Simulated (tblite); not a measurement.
**SiCl$_{4}$: frequency calculation**

SiCl$_{4}$, SMILES Cl[Si](Cl)(Cl)Cl, computed with GFN1-xTB, R-SCC (tblite 0.8.0).

The geometry was optimised with GFN1-xTB.

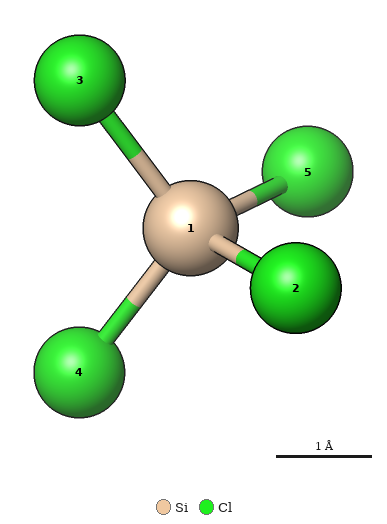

*The input geometry (ball-and-stick view, seen at a tilt; atoms are numbered from 1 in the order of the input).*

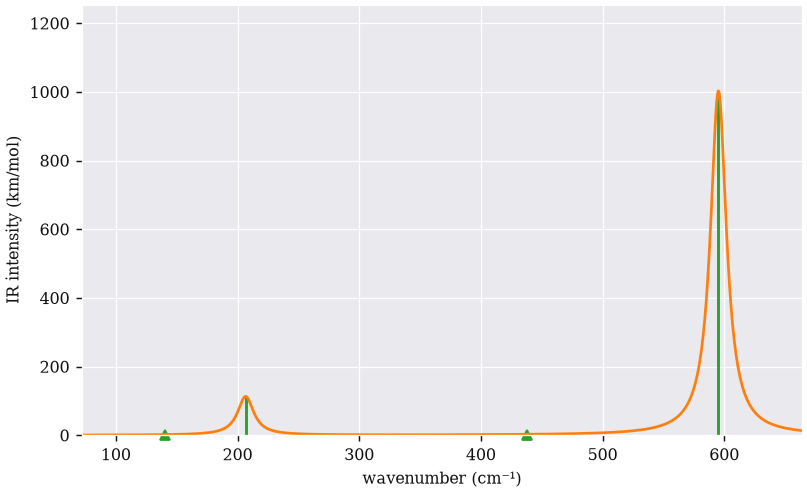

*Harmonic infrared spectrum, unscaled: sticks (degenerate modes added up, dark ones marked on the axis) with a Lorentzian envelope of 16 cm⁻¹ full width, scaled to the tallest stick.*

9 modes from 141 to 595 cm⁻¹, none imaginary. The strongest line is at 595 cm⁻¹ (1003 km/mol). All modes, in cm⁻¹ (km/mol): 141 (0.0), 141 (0.0), 207 (38), 207 (38), 207 (38), 438 (0.0), 595 (334), 595 (334), 595 (334).

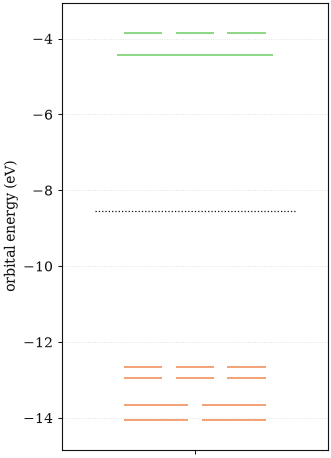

*Orbital energies near the frontier; the dotted line parts filled from empty levels, and levels within 0.02 eV of each other stand side by side.*

Highest filled −12.66 eV, lowest empty −4.43 eV, 8.23 eV apart.

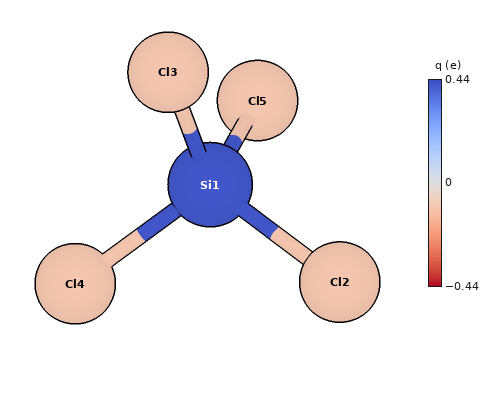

*Mulliken charges, as the colour of each atom (ball-and-stick view, seen at a tilt; atoms are numbered from 1 in the order of the input).*

By element: Si +0.42 and Cl −0.10 e.

The input and output of the run follow.

### The input (xtb_job.py)
```python
# GFN1-xTB harmonic vibrations
import json
import numpy as np
from tblite.interface import Calculator
from tblite.interface import symbols_to_numbers
from ase.data import atomic_masses

symbols = list(map(str, np.loadtxt("molecule.xyz", skiprows=2, usecols=0, dtype=str, ndmin=1)))
numbers = np.array(symbols_to_numbers(symbols))
positions = np.loadtxt("molecule.xyz", skiprows=2, usecols=(1, 2, 3), ndmin=2) / 0.529177210903

tb = Calculator("GFN1-xTB", numbers, positions, charge=0, uhf=0)
tb.set("verbosity", 0)
tb.set("accuracy", 0.01)
result = tb.singlepoint()
h = 0.005  # bohr
n = positions.size
H, D = np.zeros((n, n)), np.zeros((n, 3))
for a in range(n):
    g, d = [], []
    for sign in (1, -1):
        x = positions.ravel().copy()
        x[a] += sign * h
        tb.update(x.reshape(-1, 3))
        y = tb.singlepoint()
        g.append(y.get('gradient').ravel())
        d.append(y.get('dipole'))
    H[a], D[a] = (g[0] - g[1]) / (2 * h), (d[0] - d[1]) / (2 * h)
mass = np.repeat(atomic_masses[numbers], 3)
H = (H + H.T) / 2 / np.sqrt(np.outer(mass, mass))
# project out translations and rotations
com = positions - atomic_masses[numbers] @ positions / atomic_masses[numbers].sum()
T = [np.tile(v, len(numbers)) for v in np.eye(3)] + [np.cross(com, v).ravel() for v in np.eye(3)]
U, sv, _ = np.linalg.svd((np.array(T) * np.sqrt(mass)).T)
Q = U[:, (sv > 1e-3 * sv.max()).sum():]
w, V = np.linalg.eigh(Q.T @ H @ Q)
freq = np.sign(w) * np.sqrt(np.abs(w)) * 5140.487
inten = (((Q @ V).T / np.sqrt(mass)) @ D) ** 2
inten = inten.sum(axis=1) * 974.88
print(f"E = {result.get('energy'):.8f} Eh, max gradient {np.abs(result.get('gradient')).max():.2e} Eh/bohr")
print("mode   frequency/cm^-1   IR/(km/mol)")
for i, (v, s) in enumerate(zip(freq, inten), 1):
    print(f"{i:4d} {v:14.2f} {s:14.3f}")
zpe = freq[freq > 0].sum() / 2 / 219474.63
print(f"imaginary modes: {(freq < -10).sum()}, zero-point energy {zpe:.6f} Eh = {zpe * 2625.4996:.4f} kJ/mol")
out = {k: np.asarray(result.get(k)).tolist() for k in ("energy", "gradient", "charges", "dipole", "orbital-energies", "orbital-occupations")}
out.update(symbols=symbols, positions=(positions * 0.529177210903).tolist(), frequencies=freq.tolist(), intensities=inten.tolist(), zpe=zpe)
json.dump(out, open("results.json", "w"))
```

### File molecule.xyz
```
5

Si    -0.000013    -0.000005    -0.000003
Cl     0.010330    -0.017736     2.026670
Cl     1.907289     0.010465    -0.685479
Cl    -0.962622     1.658489    -0.656189
Cl    -0.954985    -1.651223    -0.684989
```

Launch command:
```bash
python xtb_job.py
```

### What the program printed
```
E = -19.13875262 Eh, max gradient 8.48e-06 Eh/bohr
mode   frequency/cm^-1   IR/(km/mol)
   1         140.63          0.000
   2         140.68          0.000
   3         206.63         37.608
   4         206.65         37.610
   5         206.67         37.611
   6         437.77          0.000
   7         595.18        334.360
   8         595.21        334.399
   9         595.25        334.414
imaginary modes: 0, zero-point energy 0.007119 Eh = 18.6897 kJ/mol
```

### Key numbers

- outcome: converged
- total energy: −19.138753 hartree
- basis functions: 45
- largest force: 0.001 eV/Å
- HOMO: −12.66 eV
- LUMO: −4.43 eV
- zero-point energy: 0.007119 hartree
- dipole moment: 0.00 D
- wavenumbers, lowest and highest: 141 and 595 cm⁻¹
- hardware: 1 thread of Intel Xeon @ 2.70GHz, 189 GiB of memory available, shared host
- peak memory: 0.069 GiB

Timing: the tblite run behind this (5 atoms in its input) took 0.47 s on one thread of Intel Xeon at 2.7 GHz. The machine was shared, so the time is rough.
